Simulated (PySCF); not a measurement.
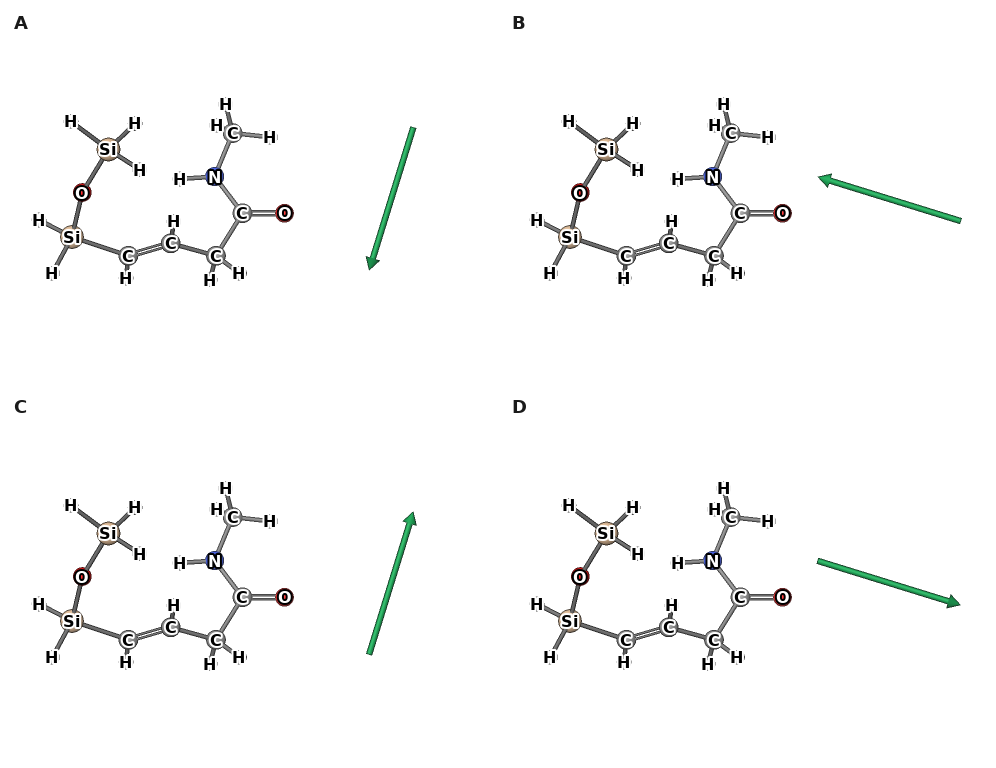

The same molecule four times, each with an arrow. The geometry was computed by an optimisation with GFN2-xTB. No frequency run is at hand to confirm it as a minimum. Level of theory: PBE0/pcSseg-1, gas phase (PySCF 2.14.0).

**Which arrow points along the dipole moment, from the negative to the positive end?**

B. The dipole moment is 2.96 D.

The geometry is semi-empirical. Around Si such bond lengths and angles can be off by a tenth of an ångström or more and by several degrees, and values that hang on the shape move with them.

The PBE0/pcSseg-1 NMR shielding run behind this (23 atoms in its input) took 2 min of wall time on one thread of Arm Neoverse N1, with a peak memory of 1.1 GiB. The host was shared, so the time is rough.
